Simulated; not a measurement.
# Effective band structure of SrEuAl8 (Eu on 50 % of the Sr sites, one arrangement), part 3 of 3

Wanted: the spectral function A(k,E) of SrEuAl8 (Eu on 50 % of the Sr sites, one arrangement) along the parent's path. Spin–orbit coupling is left out of the bands unless a step names it.

DFT, PBE+U, plane-wave PAW, default files, scalar-relativistic.

So far: The starting structure; Relaxation; Unfolding onto the small cell.

The structure was built from a prototype and need not be the compound's stable phase.

## Step 3: Unfolding onto the small cell (continued)

The intensity has structure finer than the step of the table below, so its rows give means over 2.5 eV, whole bins alone (the curve runs from -21.4 to 1.43 eV). Peaks (eV: height): Al K-beta -2.08: 100.0; Al K-beta, E along x -2.08: 96.7; Al K-beta, E along y -2.08: 96.7; Al K-beta, E along z -1.98: 107; Al L2,3 -6.58: 98.7, -5.08: 80.7, -3.48: 50.8, -0.38: 28.7.

Shapes are the site's partial DOS without matrix elements, which overweights lines from ligand s bands. The intensity by emission energy less the core level's binding energy, zero at the Fermi level; means over each step; values in % of the unpolarised maximum:

```tsv
emission energy less the core level's binding energy (eV)	Al K-beta	Al K-beta, E along x	Al K-beta, E along y	Al K-beta, E along z	Al L2,3
-20.0	0.654	0.647	0.647	0.667	0.157
-17.5	2.04	2.03	2.03	2.06	0.638
-15.0	0.326	0.320	0.320	0.336	0.00398
-12.5	0.464	0.456	0.456	0.478	0.00851
-10.0	2.80	2.66	2.66	3.08	9.70
-7.5	20.9	22.2	22.2	18.4	66.2
-5.0	34.0	31.5	31.5	39.2	56.9
-2.5	75.4	71.9	71.9	82.2	30.3
0.0	28.1	26.1	26.1	31.1	10.9
```

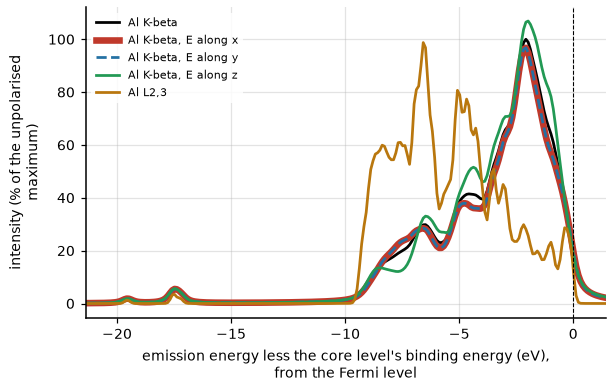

Intensity, plotted against emission energy less the core level's binding energy.

Sums over each group's atoms; left-over states aren't shared out by site. Site centres, by row:

```tsv
group	element	shell	occupied states	centre of occupied part (eV)	centre up to the window's top (eV)
Eu1	Eu	6s	0.6551	-5.332	-3.261
Eu1	Eu	5p	11.67	-18.38	-18.38
Eu1	Eu	5d	3.463	-3.159	-1.56
Eu1	Eu	4f	13.95	-2.302	-2.287
Sr3	Sr	5s	0.6536	-5.381	-3.405
Sr3	Sr	4p	11.67	-17.51	-17.51
Sr3	Sr	5p	0.2657	-4.601	-4.165
Al5	Al	3s	3.605	-5.663	-4.476
Al5	Al	3p	9.855	-3.368	-2.604
Al7	Al	3s	3.372	-5.735	-4.514
Al7	Al	3p	9.279	-3.452	-2.697
Al13	Al	3s	3.53	-5.317	-3.981
Al13	Al	3p	8.699	-3.649	-2.884
Al14	Al	3s	3.527	-5.32	-3.973
Al14	Al	3p	8.689	-3.652	-2.885
```

Shapes are the site's partial DOS without matrix elements, which overweights lines from ligand s bands. Emission peaks, by row:

```tsv
line	energy (eV)	height (%)
Al K-beta	-17.45	5.588
Al K-beta	-6.5	29.94
Al K-beta	-4.6	41.48
Al K-beta	-2.05	100
Al K-beta, E along x	-17.45	5.546
Al K-beta, E along x	-6.55	28.53
Al K-beta, E along x	-4.75	37.98
Al K-beta, E along x	-2.1	96.93
Al K-beta, E along y	-17.45	5.546
Al K-beta, E along y	-6.55	28.53
Al K-beta, E along y	-4.75	37.98
Al K-beta, E along y	-2.1	96.93
Al K-beta, E along z	-17.45	5.672
Al K-beta, E along z	-8.5	13.54
Al K-beta, E along z	-6.45	33.11
Al K-beta, E along z	-4.35	51.59
Al K-beta, E along z	-2	107
Al L2,3	-8.35	60.22
Al L2,3	-7.65	61.47
Al L2,3	-7.4	59.93
Al L2,3	-6.55	100
Al L2,3	-5.05	81.85
Al L2,3	-4.65	78.13
Al L2,3	-4.3	66.39
Al L2,3	-3.5	52
```

The spectra weight each projected shell by its atomic cross section (Dirac–Hartree–Slater) and angular factor, for unpolarised light with the analyser at 54.7° from the beam. Broadening, on top of any smearing of the DOS itself: a Gaussian of 0.6 eV and a Lorentzian of 0.05 eV plus 0 times the binding energy (full widths), Fermi edge at 300 K. Curves are cut 10 eV under the photon energy, above any shell that the free atom's threshold puts out of reach, or at the lower edge of the window: 11.2 eV at 21.2 eV, 21.4 eV at 150 eV, 21.4 eV at 1486.7 eV and 21.4 eV at 9251.7 eV. A star in tables and legends marks shells that hold the states left over by the projection (0.9 % of the filled ones), a stand-in for orbitals that the files don't project on. Dipole terms alone, which is rough above 3 keV; no background, satellites or final-state effects.

How the area divides among the shells (%):

```tsv
shell	21.2 eV	150 eV	1486.7 eV	9251.7 eV
Al 3s	12.0	3.7	6.0	5.8
Al 3p	14.1	6.3	1.8	0.3
Eu 5p	0.0	3.4	25.2	63.1
Eu 5d	51.1	0.1	2.4	1.5
Eu 4f	16.1	81.2	38.8	2.8
Sr 4p	0.0	5.1	25.4	25.6
Sr 4d*	6.0	0.1	0.1	0.0
```

Cross sections used, in Mb an electron:

```tsv
shell	21.2 eV	150 eV	1486.7 eV	9251.7 eV
Al 3s	0.15	0.028	3.5e-4	2.9e-6
Al 3p	0.070	0.018	4.0e-5	5.9e-8
Eu 5p	-	0.031	0.0017	3.8e-5
Eu 5d	2.6	0.0040	5.5e-4	2.9e-6
Eu 4f	0.21	0.62	0.0022	1.4e-6
Sr 4p	-	0.046	0.0018	1.5e-5
Sr 4d*	2.5	0.028	2.4e-4	3.2e-7
```

States with weight above 0.08 nearest the zero at Γ of the zone, within the window kept, -9.0 to 1.8 eV (levels that the program groups as degenerate share a row):

```tsv
E (eV)	weight, total	spin
-1.02	0.33	up
-0.54	0.99	up
-0.35	1.00	down
0.46	0.99	down
0.47	1.00	down
0.49	0.95	up
0.50	0.98	up
0.50	0.98	up
0.56	0.78	down
0.64	0.22	down
```

States with weight above 0.08 nearest the zero at X of the zone, within the window kept, -9.0 to 1.8 eV (levels that the program groups as degenerate share a row):

```tsv
E (eV)	weight, total	spin
-2.21	0.67	up
-1.99	0.99	up
-1.91	1.00	down
0.74	0.98	up
0.76	0.98	down
1.01	0.09	up
1.32	0.91	up
1.39	0.99	up
1.44	1.00	down
1.48	0.99	down
```

States with weight above 0.08 nearest the zero at P of the zone, within the window kept, -9.0 to 1.8 eV (levels that the program groups as degenerate share a row):

```tsv
E (eV)	weight, total	spin
-2.28	0.33	up
-2.23	0.55	up
-2.15	0.88	up
-2.12	0.16	up
-2.11	0.32	up
-2.11	0.99	down
-2.10	1.00	down
-2.04	0.27	up
-0.27	0.98	up
-0.20	1.00	down
```

States with weight above 0.08 nearest the zero at N of the zone, within the window kept, -9.0 to 1.8 eV (levels that the program groups as degenerate share a row):

```tsv
E (eV)	weight, total	spin
-0.65	1.00	down
-0.55	0.97	up
-0.44	1.00	down
-0.36	0.98	up
-0.24	0.99	up
-0.07	1.00	down
0.92	0.14	up
0.98	0.96	down
1.00	0.98	up
1.09	0.99	up
```

The largest force component on a free atom is 0.006 eV/Å, so the atoms are at rest for these settings too. At the Fermi level the DOS is 5.15 states/eV a cell, and on the broadened curves Al 3p holds 62 % of the total there.

## Step 4: What came out

* least gap of the main run, on its meshes and path: under 0.05 eV or none
* weight of the stored levels near the edges (6 eV each way at most) held by levels of under half a state: 19 %, in 14.7 levels a point
* strongest listed peak within 13 eV of the zero, at 1486.7 eV: 2.3 eV binding, mostly Eu 4f
* strongest listed peak within 13 eV of the zero, at 21.2 eV: 2.2 eV binding, mostly Eu 4f
* Eu 4f centre of the filled part: -2.30 eV (7.0 states an atom)

In words: In SrEuAl8 (Eu on 50 % of the Sr sites, one arrangement), 71 % of the unfolded weight of the stored levels near the edges (6 eV each way at most) lies in levels of weight 0.8 or more, which follow one band of the small cell, and 19 % in levels under 0.5 (counting the strongest levels, 40 or so a point); close or degenerate levels can share a band's weight without a visible splitting, and the cell has no clear gap on its mesh. At 21.2 eV the valence spectrum has its highest listed peak within 10.8 eV at 2.2 eV (Eu 4f). At 1486.7 eV the valence spectrum has its highest listed peak within 13 eV at 2.3 eV (Eu 4f). The shell named is the one with most of the intensity, cross sections included, not always the one with most states there. The state is magnetic, reached from one typed start; no other magnetic start was tried. Band theory can't give the multiplets or the screened and unscreened peaks that open f shells show in photoemission, so the f part is a rough guide. Spin–orbit coupling is left out, which matters for the heavy atoms here. Point labels of the unfolded spectra are those of the small cell's ideal zone; band tables of other cells use their own zones, and a strained cell shifts the points a little. One cell of 20 atoms and one direction of each star were sampled; over many such cells the split levels would merge into broadened bands.

What the underlying runs cost (PBE+U, spin-polarised, SrEuAl8, 20 atoms, k-mesh 6×6×6, cutoff 420 eV), all on 8 threads of AMD EPYC 7B13 (Zen 3), shared host:

| run | wall time |
| --- | --- |
| relaxation of atoms | 2.8 min |
| SCF, states at listed k-points, fields at the nuclei and DOS | 1.7 min |

[Logs are printed without paths, hosts, clocks, repeated set-up lines and the standing remarks that a program may print on its own settings, such as how far it seeks lower states.]

[Hosts, paths, dates, database ids (printed as entryN), source tags and the programs' standing remarks are cut or masked in the printed files.]

[Maps of the electrostatic potential energy from the program leave out the sawtooth potential of an applied field or a dipole correction, so their vacuum need not be flat; work functions include it.]
